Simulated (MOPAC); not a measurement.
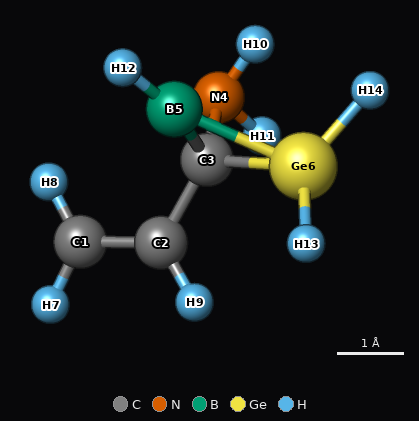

The input geometry (ball-and-stick view, seen at a tilt; atoms are numbered from 1 in the order of the input). Sticks mark near contacts.

**Energy and gradient calculation of C₃H₈BGeN**

- system: C₃H₈BGeN
- method: PM6-D3H4, closed shell, dispersion D3H4 (MOPAC 23.2.5)

The geometry: force field.

Input (input.mop)
```
PM6-D3H4 1SCF BONDS GRADIENTS DISP THREADS=1 AUX(PRECISION=6)
C3H8BGeN charge 0

C     -0.267400 1    -1.952200 1    -1.174500 1
C     -0.786900 1    -0.804000 1    -0.601100 1
C      0.083500 1     0.102200 1     0.186300 1
N      0.889000 1    -0.544400 1     1.304500 1
B      0.995300 1     1.080700 1    -0.658900 1
Ge    -0.612400 1     1.774400 1     0.622100 1
H     -0.956200 1    -2.538000 1    -1.758400 1
H      0.768300 1    -2.169500 1    -1.104500 1
H     -1.829900 1    -0.532700 1    -0.673900 1
H      1.402000 1     0.136500 1     1.858900 1
H      0.083400 1    -0.907300 1     1.999200 1
H      1.897700 1     1.308700 1    -1.376200 1
H     -1.712600 1     2.402300 1    -0.349400 1
H      0.033300 1     2.613900 1     1.754500 1
```

Hardware: 1 thread of Arm Neoverse N1, 98 GiB of memory available, shared host.

Launch command:
```bash
mopac input.mop
```

The program's output
```
MOPAC v23.2.5
PM6-D3H4 CALCULATION RESULTS

 *  PM6-D3H4   - CORRECT DISPERSION AND HYDROGEN BOND TERMS USING THE D3H4 METHOD
 *  1SCF       - DO 1 SCF AND THEN STOP
 *  THREADS=1  - MULTI-THREADING NOT USED
 *  AUX        - OUTPUT AUXILIARY INFORMATION
 *  GRADIENTS  - ALL GRADIENTS TO BE PRINTED
 *  DISP       - PRINT DISPERSION AND HYDROGEN BOND ENERGIES
 *  BONDS      - FINAL BOND-ORDER MATRIX TO BE PRINTED
PM6-D3H4 1SCF BONDS GRADIENTS DISP THREADS=1 AUX(PRECISION=6)
 C3H8BGeN charge 0

   ATOM   CHEMICAL          X               Y               Z
  NUMBER   SYMBOL      (ANGSTROMS)     (ANGSTROMS)     (ANGSTROMS)

     1       C         -0.26740000  *  -1.95220000  *  -1.17450000  *
     2       C         -0.78690000  *  -0.80400000  *  -0.60110000  *
     3       C          0.08350000  *   0.10220000  *   0.18630000  *
     4       N          0.88900000  *  -0.54440000  *   1.30450000  *
     5       B          0.99530000  *   1.08070000  *  -0.65890000  *
     6      Ge         -0.61240000  *   1.77440000  *   0.62210000  *
     7       H         -0.95620000  *  -2.53800000  *  -1.75840000  *
     8       H          0.76830000  *  -2.16950000  *  -1.10450000  *
     9       H         -1.82990000  *  -0.53270000  *  -0.67390000  *
    10       H          1.40200000  *   0.13650000  *   1.85890000  *
    11       H          0.08340000  *  -0.90730000  *   1.99920000  *
    12       H          1.89770000  *   1.30870000  *  -1.37620000  *
    13       H         -1.71260000  *   2.40230000  *  -0.34940000  *
    14       H          0.03330000  *   2.61390000  *   1.75450000  *

          CARTESIAN COORDINATES

    NO.       ATOM           X           Y           Z

     1         C         -0.2674     -1.9522     -1.1745
     2         C         -0.7869     -0.8040     -0.6011
     3         C          0.0835      0.1022      0.1863
     4         N          0.8890     -0.5444      1.3045
     5         B          0.9953      1.0807     -0.6589
     6        Ge         -0.6124      1.7744      0.6221
     7         H         -0.9562     -2.5380     -1.7584
     8         H          0.7683     -2.1695     -1.1045
     9         H         -1.8299     -0.5327     -0.6739
    10         H          1.4020      0.1365      1.8589
    11         H          0.0834     -0.9073      1.9992
    12         H          1.8977      1.3087     -1.3762
    13         H         -1.7126      2.4023     -0.3494
    14         H          0.0333      2.6139      1.7545

           Empirical Formula: C3 H8 N B Ge  =    14 atoms

      MOLECULAR POINT GROUP   :   C1

      RHF CALCULATION, NO. OF DOUBLY OCCUPIED LEVELS = 16

 -------------------------------------------------------------------------------
 PM6-D3H4 1SCF BONDS GRADIENTS DISP THREADS=1 AUX(PRECISION=6)
 C3H8BGeN charge 0

     1SCF WAS SPECIFIED, SO BFGS WAS NOT USED
     SCF FIELD WAS ACHIEVED

                              PM6-D3H4 CALCULATION

          FINAL HEAT OF FORMATION =        196.77253 KCAL/MOL =     823.29624 KJ/MOL

          TOTAL ENERGY            =     -18063.07028 KCAL/MOL = ELECTRONIC ENERGY + CORE-CORE REPULSION
          ENERGY OF ATOMS         =      18257.34010 KCAL/MOL
                              SUM =        194.26982 KCAL/MOL
          DISPERSION ENERGY       =         -1.47133 KCAL/MOL
          H - H CORRECTION ENERGY =          3.97403 KCAL/MOL
                              SUM =        196.77253 KCAL/MOL = FINAL HEAT OF FORMATION

          TOTAL ENERGY            =       -783.28886 EV
          ELECTRONIC ENERGY       =      -3245.01579 EV
          CORE-CORE REPULSION     =       2461.72692 EV
          COSMO AREA              =        150.65 SQUARE ANGSTROMS
          COSMO VOLUME            =        150.44 CUBIC ANGSTROMS

          GRADIENT NORM           =        355.65714          =       95.05337 PER ATOM
          IONIZATION POTENTIAL    =          8.310198 EV
          HOMO LUMO ENERGIES (EV) =         -8.310 -1.124
          NO. OF FILLED LEVELS    =         16
          MOLECULAR WEIGHT        =        141.5029         POINT GROUP:  C1

          MOLECULAR DIMENSIONS (Angstroms)

            Atom       Atom       Distance
            H    14    H     7     6.31361
            H    10    H    13     4.43776
            H    11    H    12     4.14784

          SCF CALCULATIONS        =          1

          WALL-CLOCK TIME         =      0.020 SECONDS
          COMPUTATION TIME        =      0.020 SECONDS

          LARGEST ATOMIC GRADIENTS

          Atom     Label                     Cartesian Gradients           Cartesian Coordinates       |Gradient|
                                           X          Y          Z        X          Y          Z

             6      Ge                 166.650   -152.812   -100.550   -0.61240    1.77440    0.62210    247.455
             5       B                -139.696     85.678    111.291    0.99530    1.08070   -0.65890    198.094
             1       C                  43.162    -73.916    -22.366   -0.26740   -1.95220   -1.17450     88.469
             4       N                  68.117     14.135     -4.332    0.88900   -0.54440    1.30450     69.703
             2       C                 -39.584     53.931     15.051   -0.78690   -0.80400   -0.60110     68.571
             3       C                 -52.176     37.532    -10.997    0.08350    0.10220    0.18630     65.206
            11       H                 -34.805     -3.045     27.139    0.08340   -0.90730    1.99920     44.240
            13       H                 -17.039     14.056    -28.184   -1.71260    2.40230   -0.34940     35.808
            14       H                  16.448     12.012      9.358    0.03330    2.61390    1.75450     22.414
             8       H                 -11.469      9.973     -1.462    0.76830   -2.16950   -1.10450     15.269

       FINAL  POINT  AND  DERIVATIVES

   PARAMETER     ATOM    TYPE            VALUE        GRADIENT
      1          1  C    CARTESIAN X    -0.267400     43.161693  KCAL/ANGSTROM
      2          1  C    CARTESIAN Y    -1.952200    -73.916352  KCAL/ANGSTROM
      3          1  C    CARTESIAN Z    -1.174500    -22.365692  KCAL/ANGSTROM
      4          2  C    CARTESIAN X    -0.786900    -39.584338  KCAL/ANGSTROM
      5          2  C    CARTESIAN Y    -0.804000     53.931326  KCAL/ANGSTROM
      6          2  C    CARTESIAN Z    -0.601100     15.050960  KCAL/ANGSTROM
      7          3  C    CARTESIAN X     0.083500    -52.175718  KCAL/ANGSTROM
      8          3  C    CARTESIAN Y     0.102200     37.531640  KCAL/ANGSTROM
      9          3  C    CARTESIAN Z     0.186300    -10.997421  KCAL/ANGSTROM
     10          4  N    CARTESIAN X     0.889000     68.116648  KCAL/ANGSTROM
     11          4  N    CARTESIAN Y    -0.544400     14.135332  KCAL/ANGSTROM
     12          4  N    CARTESIAN Z     1.304500     -4.332251  KCAL/ANGSTROM
     13          5  B    CARTESIAN X     0.995300   -139.696129  KCAL/ANGSTROM
     14          5  B    CARTESIAN Y     1.080700     85.677723  KCAL/ANGSTROM
     15          5  B    CARTESIAN Z    -0.658900    111.290872  KCAL/ANGSTROM
     16          6 Ge    CARTESIAN X    -0.612400    166.650237  KCAL/ANGSTROM
     17          6 Ge    CARTESIAN Y     1.774400   -152.811718  KCAL/ANGSTROM
     18          6 Ge    CARTESIAN Z     0.622100   -100.550384  KCAL/ANGSTROM
     19          7  H    CARTESIAN X    -0.956200     -3.205242  KCAL/ANGSTROM
     20          7  H    CARTESIAN Y    -2.538000     12.350575  KCAL/ANGSTROM
     21          7  H    CARTESIAN Z    -1.758400      3.110038  KCAL/ANGSTROM
     22          8  H    CARTESIAN X     0.768300    -11.469103  KCAL/ANGSTROM
     23          8  H    CARTESIAN Y    -2.169500      9.973179  KCAL/ANGSTROM
     24          8  H    CARTESIAN Z    -1.104500     -1.462194  KCAL/ANGSTROM
     25          9  H    CARTESIAN X    -1.829900      4.903993  KCAL/ANGSTROM
     26          9  H    CARTESIAN Y    -0.532700      1.929423  KCAL/ANGSTROM
     27          9  H    CARTESIAN Z    -0.673900      1.582503  KCAL/ANGSTROM
     28         10  H    CARTESIAN X     1.402000     -7.864286  KCAL/ANGSTROM
     29         10  H    CARTESIAN Y     0.136500     -7.119552  KCAL/ANGSTROM
     30         10  H    CARTESIAN Z     1.858900      3.497811  KCAL/ANGSTROM
     31         11  H    CARTESIAN X     0.083400    -34.804648  KCAL/ANGSTROM
     32         11  H    CARTESIAN Y    -0.907300     -3.044725  KCAL/ANGSTROM
     33         11  H    CARTESIAN Z     1.999200     27.138535  KCAL/ANGSTROM
     34         12  H    CARTESIAN X     1.897700      6.557126  KCAL/ANGSTROM
     35         12  H    CARTESIAN Y     1.308700     -4.704772  KCAL/ANGSTROM
     36         12  H    CARTESIAN Z    -1.376200     -3.136228  KCAL/ANGSTROM
     37         13  H    CARTESIAN X    -1.712600    -17.038704  KCAL/ANGSTROM
     38         13  H    CARTESIAN Y     2.402300     14.056140  KCAL/ANGSTROM
     39         13  H    CARTESIAN Z    -0.349400    -28.184138  KCAL/ANGSTROM
     40         14  H    CARTESIAN X     0.033300     16.448471  KCAL/ANGSTROM
     41         14  H    CARTESIAN Y     2.613900     12.011782  KCAL/ANGSTROM
     42         14  H    CARTESIAN Z     1.754500      9.357588  KCAL/ANGSTROM

   ATOM   CHEMICAL          X               Y               Z
  NUMBER   SYMBOL      (ANGSTROMS)     (ANGSTROMS)     (ANGSTROMS)

     1       C         -0.26740000  *  -1.95220000  *  -1.17450000  *
     2       C         -0.78690000  *  -0.80400000  *  -0.60110000  *
     3       C          0.08350000  *   0.10220000  *   0.18630000  *
     4       N          0.88900000  *  -0.54440000  *   1.30450000  *
     5       B          0.99530000  *   1.08070000  *  -0.65890000  *
     6      Ge         -0.61240000  *   1.77440000  *   0.62210000  *
     7       H         -0.95620000  *  -2.53800000  *  -1.75840000  *
     8       H          0.76830000  *  -2.16950000  *  -1.10450000  *
     9       H         -1.82990000  *  -0.53270000  *  -0.67390000  *
    10       H          1.40200000  *   0.13650000  *   1.85890000  *
    11       H          0.08340000  *  -0.90730000  *   1.99920000  *
    12       H          1.89770000  *   1.30870000  *  -1.37620000  *
    13       H         -1.71260000  *   2.40230000  *  -0.34940000  *
    14       H          0.03330000  *   2.61390000  *   1.75450000  *

                             CARTESIAN COORDINATES

   1    C       -0.267400000    -1.952200000    -1.174500000
   2    C       -0.786900000    -0.804000000    -0.601100000
   3    C        0.083500000     0.102200000     0.186300000
   4    N        0.889000000    -0.544400000     1.304500000
   5    B        0.995300000     1.080700000    -0.658900000
   6   Ge       -0.612400000     1.774400000     0.622100000
   7    H       -0.956200000    -2.538000000    -1.758400000
   8    H        0.768300000    -2.169500000    -1.104500000
   9    H       -1.829900000    -0.532700000    -0.673900000
  10    H        1.402000000     0.136500000     1.858900000
  11    H        0.083400000    -0.907300000     1.999200000
  12    H        1.897700000     1.308700000    -1.376200000
  13    H       -1.712600000     2.402300000    -0.349400000
  14    H        0.033300000     2.613900000     1.754500000

           Empirical Formula: C3 H8 N B Ge  =    14 atoms

      MOLECULAR POINT GROUP   :   C1

                  EIGENVALUES
 -30.58304 -27.16195 -23.67381 -20.02485 -18.31200 -16.73647 -15.74199 -15.54701
 -14.92363 -13.57580 -12.80650 -12.39341 -11.83877 -10.36629  -9.55917  -8.31020
  -1.12440  -0.70556   0.44584   1.04141   1.84759   2.53155   2.91049   3.06452
   3.92046   4.69137   5.04062   5.21857   5.71009   6.02373   6.18030   6.43105

              NET ATOMIC CHARGES AND DIPOLE CONTRIBUTIONS

  ATOM NO.   TYPE          CHARGE      No. of ELECS.   s-Pop       p-Pop
    1          C          -0.276163        4.2762     1.13570     3.14047
    2          C          -0.148033        4.1480     1.12073     3.02730
    3          C           0.061517        3.9385     1.08994     2.84854
    4          N          -0.494096        5.4941     1.65731     3.83679
    5          B           0.398460        2.6015     1.17065     1.43089
    6         Ge          -1.010767        5.0108     1.24761     3.76316
    7          H           0.148133        0.8519     0.85187
    8          H           0.162407        0.8376     0.83759
    9          H           0.162426        0.8376     0.83757
   10          H           0.212334        0.7877     0.78767
   11          H           0.242970        0.7570     0.75703
   12          H           0.099802        0.9002     0.90020
   13          H           0.226830        0.7732     0.77317
   14          H           0.214179        0.7858     0.78582
 DIPOLE           X         Y         Z       TOTAL
 POINT-CHG.     2.804    -0.963    -2.982     4.205
 HYBRID        -0.732     1.133     0.886     1.614
 SUM            2.072     0.171    -2.096     2.952

          ATOMIC ORBITAL ELECTRON POPULATIONS

     Atom    s        px        py        pz
    1  C   1.13570   1.11592   1.01562   1.00893
    2  C   1.12073   1.05343   0.97856   0.99532
    3  C   1.08994   0.97620   0.90152   0.97083
    4  N   1.65731   1.27587   1.37520   1.18572
    5  B   1.17065   0.46780   0.63281   0.33027
    6 Ge   1.24761   1.32929   1.13765   1.29622
    7  H   0.85187
    8  H   0.83759
    9  H   0.83757
   10  H   0.78767
   11  H   0.75703
   12  H   0.90020
   13  H   0.77317
   14  H   0.78582

          BONDING CONTRIBUTION OF EACH M.O.

  1.5117  1.8487  1.8592  1.8857  1.9546  1.8359  1.9772  1.9520  1.9880  2.0228
  1.6912  1.9396  1.8853  1.8607  1.3324  1.3584 -0.2270 -1.7703 -1.9257 -1.9496
 -1.9182 -1.8730 -1.9294 -1.9202 -1.9355 -1.8136 -1.9002 -1.9750 -1.9336 -1.9629
 -1.9072 -1.9622

            (VALENCIES)   BOND ORDERS

     1  C     (3.951)     2  C 1.963     7  H 0.968     8  H 0.966     5  B 0.021     4  N 0.015

     2  C     (3.965)     1  C 1.963     3  C 1.002     9  H 0.958     5  B 0.020

     3  C     (3.959)     5  B 1.004     2  C 1.002     4  N 0.988     6 Ge 0.915    12  H 0.022

     4  N     (2.938)     3  C 0.988    10  H 0.941    11  H 0.925     6 Ge 0.029     5  B 0.026     1  C 0.015

     5  B     (2.784)     3  C 1.004    12  H 0.946     6 Ge 0.744     4  N 0.026     1  C 0.021     2  C 0.020
                         11  H 0.011

     6 Ge     (3.592)    14  H 0.937    13  H 0.931     3  C 0.915     5  B 0.744     4  N 0.029    12  H 0.017

     7  H     (0.978)     1  C 0.968

     8  H     (0.974)     1  C 0.966

     9  H     (0.974)     2  C 0.958

    10  H     (0.955)     4  N 0.941

    11  H     (0.941)     4  N 0.925     5  B 0.011

    12  H     (0.990)     5  B 0.946     3  C 0.022     6 Ge 0.017

    13  H     (0.949)     6 Ge 0.931

    14  H     (0.954)     6 Ge 0.937

 *                    *
 * JOB ENDED NORMALLY *
 *                    *

 TOTAL JOB TIME:             0.02 SECONDS

 == MOPAC DONE ==
```

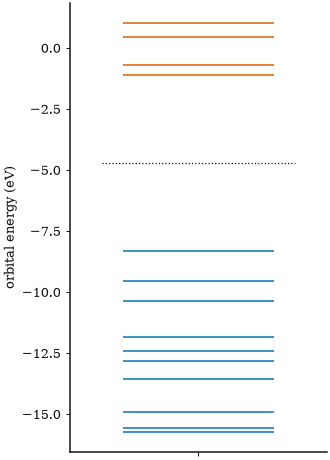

Orbital energies near the frontier; the dotted line parts filled from empty levels, and levels within 0.02 eV of each other stand side by side. Highest filled −8.31 eV, lowest empty −1.12 eV, 7.19 eV apart.

Summary

| quantity | value |
| --- | --- |
| outcome | converged |
| total energy | −28.785335 hartree |
| dispersion energy | −0.002345 hartree |
| heat of formation | 196.77 kcal/mol |
| basis functions | 32 |
| largest force | 10.731 eV/Å |
| HOMO | −8.31 eV |
| LUMO | −1.12 eV |
| dipole moment | 2.95 D |
| peak memory | 0.11 GiB |

Notes

MOPAC's energies along a path are heats of formation.
